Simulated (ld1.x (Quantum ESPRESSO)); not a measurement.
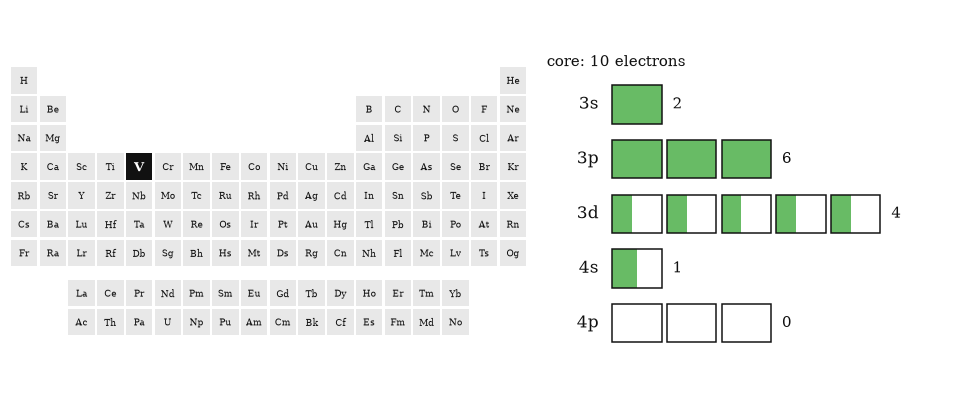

Left, the place of vanadium in the periodic table; right, the valence shells of the reference configuration: a box for each of the 2l + 1 orbitals, shaded by the share of the shell that is filled, with the electron count at the right.

# Pseudopotential generation for V (part 1 of 2)

System: vanadium (V, Z = 23), core [Ne], reference valence 3s2 3p6 3d4 4s1 4p0, valence charge 13.
Method: PAW potential, PBE, scalar-relativistic, made with ld1.x (Quantum ESPRESSO) 7.5.

The input:
```
 &input
   title='V', zed=23., rel=1, dft='PBE', iswitch=3,
   config='[Ar] 3d4 4s1 4p0',
   nld=3, rlderiv=2.25, eminld=-7.0, emaxld=5.0, deld=0.02
 /
 &inputp
   pseudotype=3, lpaw=.true., tm=.true., lloc=-1, rcloc=1.35,
   nlcc=.true., rcore=1.54,
   which_augfun='BESSEL', rmatch_augfun=1.10,
   file_pseudopw='V.UPF', file_wfcaegen='ae.wfc', file_wfcncgen='nc.wfc', file_beta='beta', file_chi='chi', file_wfcusgen='us.wfc'
 /
6
3S  1  0   2.00   0.00  1.35  1.80  0.0
4S  2  0   1.00   0.00  1.35  1.80  0.0
3P  2  1   6.00   0.00  1.55  1.85  0.0
4P  3  1   0.00   0.00  1.55  1.85  0.0
3D  3  2   4.00   0.00  1.90  2.05  0.0
3D  3  2   0.00   3.75  1.90  2.05  0.0
 &test
   configts(1)='3s2 3p6 3d4 4s1 4p0'
 /
```

Input of the test run:
```
 &input
   title='V', zed=23., rel=1, dft='PBE', iswitch=2,
   config='[Ar] 3d4 4s1 4p0'
 /
 &test
   file_pseudo='V.UPF', nconf=8,
   configts(1)='3s2 3p6 3d4 4s1 4p0',
   configts(2)='3s2 3p6 3d3 4s2 4p0',
   configts(3)='3s2 3p6 3d3 4s1 4p0',
   configts(4)='3s2 3p6 3d3 4s0 4p0',
   configts(5)='3s2 3p6 3d1 4s0 4p0',
   configts(6)='3s1 3p6 3d3 4s2 4p0',
   configts(7)='3s2 3p5 3d3 4s2 4p0',
   configts(8)='3s2 3p6 3d3 4s1.5 4p0'
 /
```

Hardware: 1 CPU thread, shared host.

Command:
```bash
ld1.x < V.in > V.out
```

Log:
```
     Program LD1 v.7.5
     --------------------------- All-electron run ----------------------------

     V
     scalar relativistic calculation

     atomic number is 23.00
     dft =PBE   lsd =0 sic =0 latt =0  beta=0.20 tr2=1.0E-14
     Exchange-correlation= PBE
                           (   1   4   3   4   0   0   0)
     mesh =1181 r(mesh) = 100.93793 a.u. xmin = -7.00 dx = 0.01250
     1 Ry =  13.60569312 eV, c = 137.03599908

     n l     nl                  e(Ry)          e(Ha)          e(eV)
     1 0     1S 1( 2.00)      -394.0351      -197.0176     -5361.1212
     2 0     2S 1( 2.00)       -43.9893       -21.9946      -598.5048
     2 1     2P 1( 6.00)       -36.6815       -18.3408      -499.0775
     3 0     3S 1( 2.00)        -4.8932        -2.4466       -66.5754
     3 1     3P 1( 6.00)        -2.9791        -1.4895       -40.5325
     3 2     3D 1( 4.00)        -0.1785        -0.0892        -2.4284
     4 0     4S 1( 1.00)        -0.2847        -0.1424        -3.8741
     4 1     4P 1( 0.00)        -0.0773        -0.0387        -1.0518

     final scf error:  4.1E-15 reached in  30 iterations

     Etot =   -1897.969752 Ry,    -948.984876 Ha,  -25823.194002 eV

     Ekin =    1915.524911 Ry,     957.762455 Ha,   26062.044103 eV
     Encl =   -4522.925023 Ry,   -2261.462512 Ha,  -61537.529884 eV
     Eh   =     799.950746 Ry,     399.975373 Ha,   10883.884360 eV
     Exc  =     -90.520385 Ry,     -45.260193 Ha,   -1231.592581 eV

     normalization and overlap integrals

     s(1S/1S) =  1.000000  <r> =   0.0664  <r2> =    0.0059  r(max) =   0.0435
     s(2S/2S) =  1.000000  <r> =   0.3082  <r2> =    0.1123  r(max) =   0.2565
     s(2P/2P) =  1.000000  <r> =   0.2740  <r2> =    0.0925  r(max) =   0.2074
     s(3S/3S) =  1.000000  <r> =   0.9539  <r2> =    1.0514  r(max) =   0.8204
     s(3P/3P) =  1.000000  <r> =   1.0273  <r2> =    1.2478  r(max) =   0.8517
     s(3D/3D) =  1.000000  <r> =   1.6949  <r2> =    4.1854  r(max) =   0.9181
     s(4S/4S) =  1.000000  <r> =   3.5766  <r2> =   14.9035  r(max) =   2.8994
     s(4P/4P) =  1.000000  <r> =   5.3354  <r2> =   34.0774  r(max) =   4.0633

     ------------------------ End of All-electron run ------------------------

     --------------------- Generating PAW atomic setup --------------------

      Generating local potential from pseudized AE potential:
      Matching radius rcloc =   1.3500

      Local pseudo, rcloc= 1.336 Estimated cut-off energy=    13.92 Ry

      Computing core charge for nlcc:

       r > 1.55 : true rho core
       r < 1.55 : rho core = a sin(br)/r    a=   0.00  b=   1.91

      Integrated core pseudo-charge :   0.00
      Wfc-us  3S rcutus= 1.803  Estimated cut-off energy=    17.14 Ry
      Wfc-us  4S rcutus= 1.803  Estimated cut-off energy=    35.40 Ry
      Wfc-us  3P rcutus= 1.849  Estimated cut-off energy=    24.94 Ry
      Wfc-us  4P rcutus= 1.849  Estimated cut-off energy=    47.17 Ry
      Wfc-us  3D rcutus= 2.043  Estimated cut-off energy=    27.56 Ry
      Wfc-us  3D rcutus= 2.043  Estimated cut-off energy=    26.57 Ry

     Required augmentation: BESSEL   radius:    1.100000
     Suggested rho cutoff for augmentation:  80.96 Ry

     Estimated PAW energy = -213.377594 Ryd

     The PAW screened D coefficients
     2.33762     3.15258     0.00000     0.00000     0.00000     0.00000
     3.15258     1.77566     0.00000     0.00000     0.00000     0.00000
     0.00000     0.00000    -1.52616     0.32509     0.00000     0.00000
     0.00000     0.00000     0.32509     0.02406     0.00000     0.00000
     0.00000     0.00000     0.00000     0.00000    -0.50541     0.17435
     0.00000     0.00000     0.00000     0.00000     0.17435     0.63637

     The PAW descreened D coefficients (US)
     4.46076    -0.48103     0.00000     0.00000     0.00000     0.00000
    -0.48103    -1.11204     0.00000     0.00000     0.00000     0.00000
     0.00000     0.00000     6.19422    -0.79808     0.00000     0.00000
     0.00000     0.00000    -0.79808    -1.05245     0.00000     0.00000
     0.00000     0.00000     0.00000     0.00000     6.37101     4.44008
     0.00000     0.00000     0.00000     0.00000     4.44008     2.30916

     ------------------- End of pseudopotential generation -------------------

     --------------------------- All-electron run ----------------------------

     V
     scalar relativistic calculation

     atomic number is 23.00
     dft = SLA  PW   PBX  PBC   lsd =0 sic =0 latt =0  beta=0.20 tr2=1.0E-14
     Exchange-correlation=  SLA  PW   PBX  PBC
                           (   1   4   3   4   0   0   0)
     mesh =1181 r(mesh) = 100.93793 a.u. xmin = -7.00 dx = 0.01250
     1 Ry =  13.60569312 eV, c = 137.03599908

     n l     nl                  e(Ry)          e(Ha)          e(eV)
     1 0     1S 1( 2.00)      -394.0351      -197.0176     -5361.1212
     2 0     2S 1( 2.00)       -43.9893       -21.9946      -598.5048
     2 1     2P 1( 6.00)       -36.6815       -18.3408      -499.0775
     3 0     3S 1( 2.00)        -4.8932        -2.4466       -66.5754
     3 1     3P 1( 6.00)        -2.9791        -1.4895       -40.5325
     3 2     3D 1( 4.00)        -0.1785        -0.0892        -2.4284
     4 0     4S 1( 1.00)        -0.2847        -0.1424        -3.8741
     4 1     4P 1( 0.00)        -0.0773        -0.0387        -1.0518

     final scf error:  4.1E-15 reached in  30 iterations

     Etot =   -1897.969752 Ry,    -948.984876 Ha,  -25823.194002 eV

     Ekin =    1915.524911 Ry,     957.762455 Ha,   26062.044103 eV
     Encl =   -4522.925023 Ry,   -2261.462512 Ha,  -61537.529884 eV
     Eh   =     799.950746 Ry,     399.975373 Ha,   10883.884360 eV
     Exc  =     -90.520385 Ry,     -45.260193 Ha,   -1231.592581 eV

     normalization and overlap integrals

     s(1S/1S) =  1.000000  <r> =   0.0664  <r2> =    0.0059  r(max) =   0.0435
     s(2S/2S) =  1.000000  <r> =   0.3082  <r2> =    0.1123  r(max) =   0.2565
     s(2P/2P) =  1.000000  <r> =   0.2740  <r2> =    0.0925  r(max) =   0.2074
     s(3S/3S) =  1.000000  <r> =   0.9539  <r2> =    1.0514  r(max) =   0.8204
     s(3P/3P) =  1.000000  <r> =   1.0273  <r2> =    1.2478  r(max) =   0.8517
     s(3D/3D) =  1.000000  <r> =   1.6949  <r2> =    4.1854  r(max) =   0.9181
     s(4S/4S) =  1.000000  <r> =   3.5766  <r2> =   14.9035  r(max) =   2.8994
     s(4P/4P) =  1.000000  <r> =   5.3354  <r2> =   34.0774  r(max) =   4.0633

     ------------------------ End of All-electron run ------------------------

     Computing logarithmic derivative in   2.24403
     Computing logarithmic derivative in   2.24403
     Computing the partial wave expansion
     R is outside the sphere for l=    0 j= 0.00
     R is outside the sphere for l=    0 j= 0.00
     R is outside the sphere for l=    1 j= 0.00
     R is outside the sphere for l=    1 j= 0.00
     R is outside the sphere for l=    2 j= 0.00
     R is outside the sphere for l=    2 j= 0.00

     ---------------------- Testing the pseudopotential ----------------------

     V
     scalar relativistic calculation

     atomic number is 23.00   valence charge is 13.00
     dft = SLA  PW   PBX  PBC   lsd =0 sic =0 latt =0  beta=0.20 tr2=1.0E-14
     mesh =1181 r(mesh) = 100.93793 xmin = -7.00 dx = 0.01250

     n l     nl             e AE (Ry)        e PS (Ry)    De AE-PS (Ry)
     1 0     3S   1( 2.00)       -4.89320       -4.89320        0.00000
     2 1     3P   1( 6.00)       -2.97908       -2.97909        0.00001
     3 2     3D   1( 4.00)       -0.17849       -0.17850        0.00001
     2 0     4S   1( 1.00)       -0.28474       -0.28475        0.00001
     3 1     4P   1( 0.00)       -0.07731       -0.07732        0.00001

     eps = 5.2E-15  iter = 12

     Etot =   -1897.969752 Ry,    -948.984876 Ha,  -25823.194002 eV
     Etotps =  -213.377588 Ry,    -106.688794 Ha,   -2903.149984 eV

     Ekin =     165.953244 Ry,      82.976622 Ha,    2257.908909 eV
     Encl =    -408.236132 Ry,    -204.118066 Ha,   -5554.335527 eV
     Ehrt =     119.425721 Ry,      59.712861 Ha,    1624.869718 eV
     Ecxc =     -90.520422 Ry,     -45.260211 Ha,   -1231.593084 eV
     (Ecc =      -0.000007 Ry,      -0.000003 Ha,      -0.000089 eV)

     ---------------------- End of pseudopotential test ----------------------
```

Output of the test run (extracts):
```
     ---------------------- Testing the pseudopotential ----------------------

     V
     scalar relativistic calculation

     atomic number is 23.00   valence charge is 13.00
     dft =SLA  PW   PBX  PBC   lsd =0 sic =0 latt =0  beta=0.20 tr2=1.0E-14
     mesh =1181 r(mesh) = 100.93793 xmin = -7.00 dx = 0.01250

     n l     nl             e AE (Ry)        e PS (Ry)    De AE-PS (Ry)
     1 0     3S   1( 2.00)       -4.89320       -4.89320        0.00000
     2 1     3P   1( 6.00)       -2.97908       -2.97909        0.00001
     3 2     3D   1( 4.00)       -0.17849       -0.17850        0.00001
     2 0     4S   1( 1.00)       -0.28474       -0.28475        0.00001
     3 1     4P   1( 0.00)       -0.07731       -0.07732        0.00001

     eps = 4.9E-15  iter = 12

     Etot =   -1897.969752 Ry,    -948.984876 Ha,  -25823.194001 eV
     Etotps =  -213.377588 Ry,    -106.688794 Ha,   -2903.149985 eV

     Ekin =     165.953245 Ry,      82.976622 Ha,    2257.908920 eV
     Encl =    -408.236132 Ry,    -204.118066 Ha,   -5554.335539 eV
     Ehrt =     119.425722 Ry,      59.712861 Ha,    1624.869718 eV
     Ecxc =     -90.520422 Ry,     -45.260211 Ha,   -1231.593084 eV
     (Ecc =      -0.000007 Ry,      -0.000003 Ha,      -0.000089 eV)

     ---------------------- End of pseudopotential test ----------------------

     ---------------------- Testing the pseudopotential ----------------------

     V
     scalar relativistic calculation

     atomic number is 23.00   valence charge is 13.00
     dft =SLA  PW   PBX  PBC   lsd =0 sic =0 latt =0  beta=0.20 tr2=1.0E-14
     mesh =1181 r(mesh) = 100.93793 xmin = -7.00 dx = 0.01250

     n l     nl             e AE (Ry)        e PS (Ry)    De AE-PS (Ry)
     1 0     3S   1( 2.00)       -5.16220       -5.16932        0.00712  !
     2 1     3P   1( 6.00)       -3.23697       -3.24181        0.00484
     3 2     3D   1( 3.00)       -0.37958       -0.38012        0.00054
     2 0     4S   1( 2.00)       -0.34559       -0.34559        0.00000
     3 1     4P   1( 0.00)       -0.10613       -0.10928        0.00316

     eps = 2.3E-15  iter = 27

     Etot =   -1898.012815 Ry,    -949.006408 Ha,  -25823.779905 eV
     Etotps =  -213.420611 Ry,    -106.710305 Ha,   -2903.735333 eV
     dEtot_ae =      -0.043063 Ry
     dEtot_ps =      -0.043022 Ry,   Delta E=      -0.000041 Ry

     Ekin =     165.166222 Ry,      82.583111 Ha,    2247.200937 eV
     Encl =    -404.810713 Ry,    -202.405356 Ha,   -5507.730327 eV
     Ehrt =     116.406612 Ry,      58.203306 Ha,    1583.792644 eV
     Ecxc =     -90.182733 Ry,     -45.091366 Ha,   -1226.998587 eV
     (Ecc =      -0.000007 Ry,      -0.000003 Ha,      -0.000089 eV)

     ---------------------- End of pseudopotential test ----------------------

     ---------------------- Testing the pseudopotential ----------------------

     V
     scalar relativistic calculation

     atomic number is 23.00   valence charge is 13.00
     dft =SLA  PW   PBX  PBC   lsd =0 sic =0 latt =0  beta=0.20 tr2=1.0E-14
     mesh =1181 r(mesh) = 100.93793 xmin = -7.00 dx = 0.01250

     n l     nl             e AE (Ry)        e PS (Ry)    De AE-PS (Ry)
     1 0     3S   1( 2.00)       -5.72074       -5.72977        0.00903  !
     2 1     3P   1( 6.00)       -3.79624       -3.80241        0.00617  !
     3 2     3D   1( 3.00)       -0.92848       -0.92944        0.00096
     2 0     4S   1( 1.00)       -0.80115       -0.80129        0.00014
     3 1     4P   1( 0.00)       -0.50232       -0.51175        0.00942  !

     eps = 3.2E-15  iter = 24

     Etot =   -1897.444328 Ry,    -948.722164 Ha,  -25816.045246 eV
     Etotps =  -212.852014 Ry,    -106.426007 Ha,   -2895.999184 eV
     dEtot_ae =       0.525424 Ry
     dEtot_ps =       0.525574 Ry,   Delta E=      -0.000150 Ry

     Ekin =     164.352960 Ry,      82.176480 Ha,    2236.135932 eV
     Encl =    -396.859264 Ry,    -198.429632 Ha,   -5399.545358 eV
     Ehrt =     109.492803 Ry,      54.746402 Ha,    1489.725477 eV
     Ecxc =     -89.838513 Ry,     -44.919256 Ha,   -1222.315235 eV
     (Ecc =      -0.000007 Ry,      -0.000003 Ha,      -0.000089 eV)

     ---------------------- End of pseudopotential test ----------------------

     ---------------------- Testing the pseudopotential ----------------------

     V
     scalar relativistic calculation

     atomic number is 23.00   valence charge is 13.00
     dft =SLA  PW   PBX  PBC   lsd =0 sic =0 latt =0  beta=0.20 tr2=1.0E-14
     mesh =1181 r(mesh) = 100.93793 xmin = -7.00 dx = 0.01250

     n l     nl             e AE (Ry)        e PS (Ry)    De AE-PS (Ry)
     1 0     3S   1( 2.00)       -6.37798       -6.39154        0.01355  !
     2 1     3P   1( 6.00)       -4.45281       -4.46203        0.00922  !
     3 2     3D   1( 3.00)       -1.56677       -1.56872        0.00195
     2 0     4S   1( 0.00)       -1.30829       -1.30884        0.00055
     3 1     4P   1( 0.00)       -0.95286       -0.97716        0.02431  !

     eps = 9.8E-15  iter = 29

     Etot =   -1896.393594 Ry,    -948.196797 Ha,  -25801.749287 eV
     Etotps =  -211.800894 Ry,    -105.900447 Ha,   -2881.697968 eV
     dEtot_ae =       1.576157 Ry
     dEtot_ps =       1.576694 Ry,   Delta E=      -0.000537 Ry

     Ekin =     162.727575 Ry,      81.363787 Ha,    2214.021447 eV
     Encl =    -387.012246 Ry,    -193.506123 Ha,   -5265.569858 eV
     Ehrt =     101.945921 Ry,      50.972961 Ha,    1387.044920 eV
     Ecxc =     -89.462144 Ry,     -44.731072 Ha,   -1217.194477 eV
     (Ecc =      -0.000007 Ry,      -0.000003 Ha,      -0.000089 eV)

     ---------------------- End of pseudopotential test ----------------------
```

(Continued in part 2.) Outcome of the run: generated, but the overlap operator is not positive, so unusable.

Run time: the calculation behind this took 4.3 s on one thread (processor not recorded).
